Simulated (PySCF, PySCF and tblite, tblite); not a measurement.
# C6H6O3: conformers and averaged spectra, part 3 of 3

PySCF and tblite. Atoms count from 0. The steps go on from the part before.

### 11 Couplings, conformer 4: B3LYP/6-31G*+pcJ-1

The job: settings as JSON, then the geometry in Å.

```
{"job": {"xc": "B3LYP", "basis": {"default": "6-31G*", "H": "pcJ-1"}, "nuclei": ["H", "F", "P", "Si", "B"], "kind": "j"}, "charge": 0, "multiplicity": 1}
C      3.075047     0.863915    -0.901744
C      2.125858     0.373261    -0.365291
C      0.977081    -0.243531     0.263503
C      0.858783    -1.729522    -0.050371
O      1.582245    -2.353122    -0.763580
C     -0.332444     0.415084    -0.183824
O     -0.462222     1.142674    -1.123693
O     -1.324098     0.038406     0.629870
C     -2.617594     0.544023     0.316431
H      3.908606     1.299630    -1.365506
H      1.031429    -0.150986     1.354917
H     -0.004995    -2.188928     0.467862
H     -3.288797     0.146329     1.072803
H     -2.921061     0.215738    -0.679163
H     -2.612253     1.635019     0.341316
```

What it wrote:

```text
coarse grid: 13496 points
cycle   1  E = -457.5801190485  dE =  1.693e+00  |g| = 1.262e+00  |ddm| = 4.193e+00
cycle   2  E = -456.2554925267  dE =  1.325e+00  |g| = 2.870e+00  |ddm| = 4.073e+00
cycle   3  E = -457.8703285621  dE = -1.615e+00  |g| = 3.804e-01  |ddm| = 3.225e+00
cycle   4  E = -457.8940687193  dE = -2.374e-02  |g| = 1.955e-01  |ddm| = 4.556e-01
cycle   5  E = -457.9010097899  dE = -6.941e-03  |g| = 6.360e-02  |ddm| = 1.663e-01
cycle   6  E = -457.9018107345  dE = -8.009e-04  |g| = 2.546e-02  |ddm| = 6.892e-02
cycle   7  E = -457.9019577984  dE = -1.471e-04  |g| = 5.307e-03  |ddm| = 2.272e-02
cycle   8  E = -457.9019628268  dE = -5.028e-06  |g| = 2.414e-03  |ddm| = 6.057e-03
final grid: 133104 points
cycle   9  E = -457.8276501605  dE = -2.323e-05  |g| = 9.044e-03  |ddm| = 3.251e-02
cycle  10  E = -457.8275973956  dE =  5.276e-05  |g| = 1.844e-02  |ddm| = 2.335e-02
cycle  11  E = -457.8276666613  dE = -6.927e-05  |g| = 2.555e-03  |ddm| = 1.690e-02
cycle  12  E = -457.8276681116  dE = -1.450e-06  |g| = 6.163e-04  |ddm| = 2.215e-03
cycle  13  E = -457.8276681898  dE = -7.820e-08  |g| = 2.006e-04  |ddm| = 6.269e-04
cycle  14  E = -457.8276681979  dE = -8.122e-09  |g| = 6.912e-05  |ddm| = 1.961e-04
cycle  15  E = -457.8276681988  dE = -9.204e-10  |g| = 1.565e-05  |ddm| = 6.010e-05
converged SCF energy = -457.8276681988

Indirect spin-spin couplings (Hz)
  i      j    bonds     total        FC       PSO       DSO        SD
  9 H   10 H    4     -3.917    -3.412     0.957    -1.462         -
  9 H   11 H    5     -0.796    -0.294     0.859    -1.361         -
  9 H   12 H    7     -0.298    -0.021     0.522    -0.799         -
  9 H   13 H    7     -0.246    -0.001     0.431    -0.676         -
  9 H   14 H    7     -0.207     0.010     0.358    -0.574         -
 10 H   11 H    3      1.260     0.967     0.042     0.252         -
 10 H   12 H    5     -0.166     0.015     0.525    -0.706         -
 10 H   14 H    5      0.158     0.361     0.500    -0.703         -
 11 H   14 H    6     -0.324    -0.045     0.722    -1.001         -
 12 H   13 H    2    -11.192   -10.546     2.039    -2.685         -
 12 H   14 H    2    -11.252   -10.604     2.045    -2.693         -
 13 H   14 H    2    -13.089   -12.610     1.846    -2.326         -
```

It took 26 s on 1 thread of Arm Neoverse V1, shared host; peak memory 0.89 GiB.

In short: HOMO -7.20 eV, LUMO -1.20 eV; dipole 3.48 D.

### 12 Averages: properties at PBE0/pcSseg-1 in benzene

The job: settings as JSON, then the geometry in Å.

```
{"job": {"study": "conf", "smiles": "C#C[C@H](C=O)C(=O)OC", "search": {"seed": 1004, "n_embed": 150, "ff_keep": 22, "window": 3.0, "nmax": 10, "temps": [150, 200, 250, 298.15, 400], "t_ref": 298.15, "order": 0.0005}, "level": {"nmr": {"xc": "PBE0", "basis": "pcSseg-1", "solvent": "benzene"}, "j": {"xc": "B3LYP", "basis": {"default": "6-31G*", "H": "pcJ-1"}, "nuclei": ["H", "F", "P", "Si", "B"]}}, "kind": "conf"}, "charge": 0, "multiplicity": 1}
C     -2.015596     1.590923    -1.417377
C     -1.497289     0.551875    -1.129150
C     -0.848973    -0.691025    -0.760315
C     -1.503928    -1.291457     0.474144
O     -0.926901    -1.831866     1.367700
C      0.650494    -0.460831    -0.541339
O      1.513551    -0.971650    -1.198684
O      0.849814     0.380828     0.464550
C      2.204291     0.655924     0.796223
H     -2.473219     2.496401    -1.683634
H     -0.963197    -1.416655    -1.576978
H     -2.605675    -1.189511     0.460088
H      2.719698     1.101232    -0.057088
H      2.716559    -0.265535     1.078842
H      2.175957     1.349335     1.632276
```

What it wrote:

```text
conformer  sym    E(xTB)   E(DFT)   G(298.15 K)  weight  dipole/D
    1     C1      0.000    0.581    0.562   0.2010    3.158
    2     C1      1.238    0.000    0.000   0.5193    2.714
    3     C1      1.911    1.060    1.016   0.0935    1.888
    4     C1      1.895    0.292    0.608   0.1862    4.256

mean shielding (ppm) by class
class atoms           150 K      200 K      250 K   298.15 K      400 K
  0 C  0            102.216    102.095    102.016    101.964    101.896
  1 C  1            107.236    107.378    107.473    107.536    107.619
  2 C  2            130.964    131.035    131.107    131.166    131.256
  3 C  3             -13.37    -13.081    -12.859    -12.695    -12.458
  4 O  4           -339.593   -340.551   -341.257   -341.752    -342.43
  5 C  5             13.079     13.245     13.372     13.465     13.598
  6 O  6           -110.478   -108.488   -106.922   -105.776   -104.146
  7 O  7             139.54    138.886    138.364    137.979    137.427
  8 C  8            131.651    131.671    131.691    131.706     131.73
  9 H  9             29.507     29.509     29.511     29.512     29.513
 10 H  10            27.451     27.431     27.419     27.411     27.401
 11 H  11            22.012     22.012     22.011     22.011     22.012
 12 H  12,13,14      27.641     27.635     27.631     27.628     27.624
```

Wall time 3.7 min (1 thread of Arm Neoverse V1, shared host). This counts the runs that the step sums up.

The search (ETKDG and KDG, MMFF94s, GFN2-xTB) embedded 150 structures, kept 7 distinct ones after the force field and 4 after xTB; 4 were carried on (window 3.0 kcal/mol at the search's own energies). Energies: PBE0/pcSseg-1 in benzene with D3(BJ).

The conformers at 298 K:

| no. | group | mirror pair | ΔE xTB | ΔE DFT | ΔG | weight (%) | μ (D) | C5–C2–C3–O4 (°) | C3–C2–C5–O7 (°) | O6–C5–O7–C8 (°) | A, B, C (GHz) |
| --- | --- | --- | --- | --- | --- | --- | --- | --- | --- | --- | --- |
| 1 | C1 | no | 0.00 | 0.58 | 0.56 | 20.1 | 3.16 | -118 | 128 | 0 | 2.18, 1.21, 0.92 |
| 2 | C1 | no | 1.24 | 0.00 | 0.00 | 51.9 | 2.71 | -18 | -61 | -2 | 1.97, 1.43, 1.10 |
| 3 | C1 | no | 1.91 | 1.06 | 1.02 | 9.3 | 1.89 | 118 | -45 | 3 | 2.24, 1.26, 1.08 |
| 4 | C1 | no | 1.90 | 0.29 | 0.61 | 18.6 | 4.26 | 121 | 70 | 1 | 2.68, 1.17, 0.90 |

Energies in kcal/mol. ΔG holds xTB vibrations and rotation, symmetry numbers and mirror pairs.

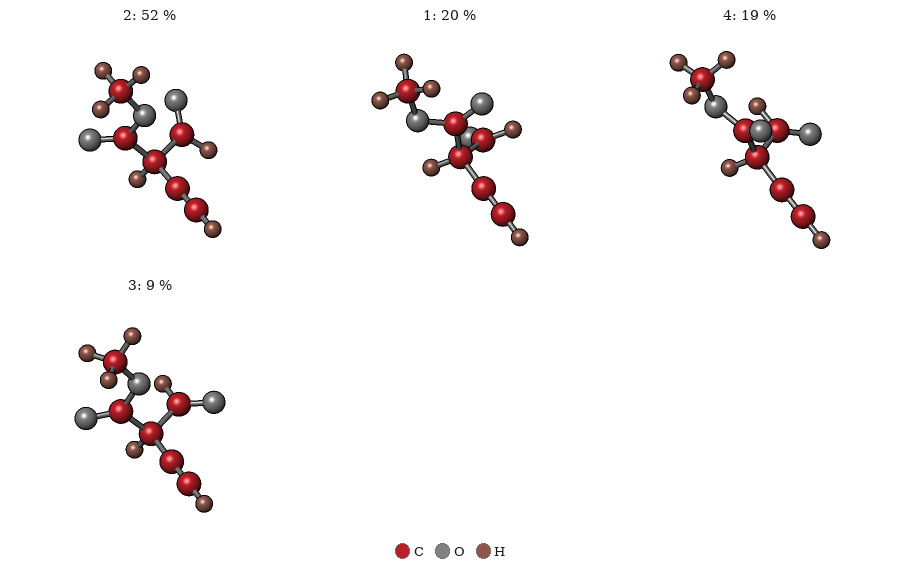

The conformers with their weights.

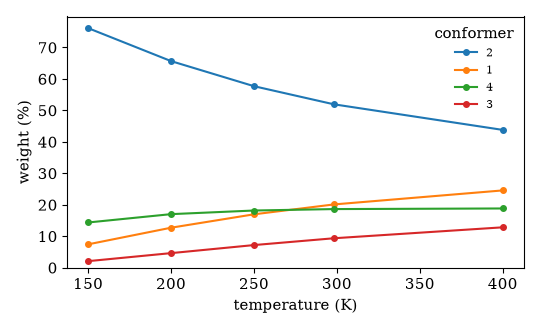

Weights against temperature.

How the weights hang on the way they are made:

| scheme | 2 | 1 | 4 | 3 | mean μ (D) |
| --- | --- | --- | --- | --- | --- |
| DFT free energy | 52 | 20 | 19 | 9 | 3.01 |
| DFT energy, symmetry counted | 46 | 17 | 28 | 8 | 3.17 |
| DFT energy alone | 46 | 17 | 28 | 8 | 3.17 |
| xTB energy, symmetry counted | 10 | 83 | 3 | 3 | 3.11 |
| xTB free energy | 10 | 84 | 2 | 4 | 3.09 |
| lowest conformer only | 100 | 0 | 0 | 0 | 2.71 |
| equal weights | 25 | 25 | 25 | 25 | 3.00 |
| conformers found from three starts alone | 72 | 28 | 0 | 0 | 2.84 |

Shifts against references run at the same level (¹⁷O H2O 340.1, ¹³C TMS 187.3, ¹H TMS 31.70 ppm of shielding), by class of atoms, at 298 K:

| atoms | environment | no. 2 | no. 1 | no. 4 | average |
| --- | --- | --- | --- | --- | --- |
| C3 | aldehyde carbonyl carbon | 201.4 | 200.2 | 197.8 | 200.0 |
| C5 | ester carbonyl carbon | 174.7 | 173.9 | 172.6 | 173.9 |
| C0 | terminal alkyne carbon | 84.7 | 85.2 | 87.2 | 85.4 |
| C1 | alkyne carbon | 80.6 | 79.7 | 78.0 | 79.8 |
| C2 | sp3 CH α to a carbonyl | 56.3 | 54.1 | 57.9 | 56.2 |
| C8 | methyl carbon bonded to O | 55.7 | 54.9 | 56.2 | 55.6 |
| H11 | hydrogen on an aldehyde carbonyl carbon | 9.69 | 9.74 | 9.69 | 9.69 |
| H10 | hydrogen on an sp3 CH α to a carbonyl | 4.18 | 4.19 | 4.67 | 4.29 |
| H12, H13, H14 | hydrogen on a methyl carbon bonded to O | 4.05 | 4.11 | 4.13 | 4.08 |
| H9 | hydrogen on a terminal alkyne carbon | 2.21 | 2.21 | 2.15 | 2.19 |
| O4 | aldehyde oxygen | 677.5 | 689.9 | 685.9 | 681.9 |
| O6 | ester carbonyl oxygen | 454.2 | 426.0 | 445.1 | 445.9 |
| O7 | ester alkoxy oxygen | 199.4 | 208.4 | 202.2 | 202.1 |

Couplings (Hz, B3LYP/6-31G*+pcJ-1; one pair named for each class), from conformers that hold 100 % of the weight:

| pair | bonds | no. 2 | no. 1 | no. 4 | average |
| --- | --- | --- | --- | --- | --- |
| H12–H13 | 2 | -11.8 | -12.0 | -11.8 | -11.8 |
| H10–H11 | 3 | -0.4 | 5.8 | 1.3 | 1.3 |
| H9–H10 | 4 | -4.8 | -4.3 | -3.9 | -4.5 |

Effective distances for nuclear Overhauser effects, ⟨r⁻⁶⟩^(−1/6) over all pairs of two classes (Å): H10···H11 2.62.

### 13 Summary of results

What follows sums up all 3 parts.

| quantity | value |
| --- | --- |
| conformers | 4; the first in weight is no. 2 (C1), 52 % at 298 K |
| root-mean-square dipole | 3.09 D |
| averaged ¹³C shifts (PBE0/pcSseg-1 in benzene) | 200.0, 173.9, 85.4, 79.8, 56.2, 55.6 ppm |
| averaged ¹H shifts (PBE0/pcSseg-1 in benzene) | 9.69, 4.29, 4.08, 2.19 ppm |

Conformer 2 leads with 52 % at 298 K, and its share goes from 76 % at 150 K to 44 % at 400 K. xTB puts no. 1 lowest, DFT no. 2. Among conformers over 5 %, C3 differs by 5.0 ppm, while the average moves by 0.9 ppm from 150 to 400 K. Among vicinal couplings, H10–H11 differs most between the conformers listed (-0.4 for no. 2, 5.8 for no. 1, 1.3 for no. 4; average 1.3 Hz).
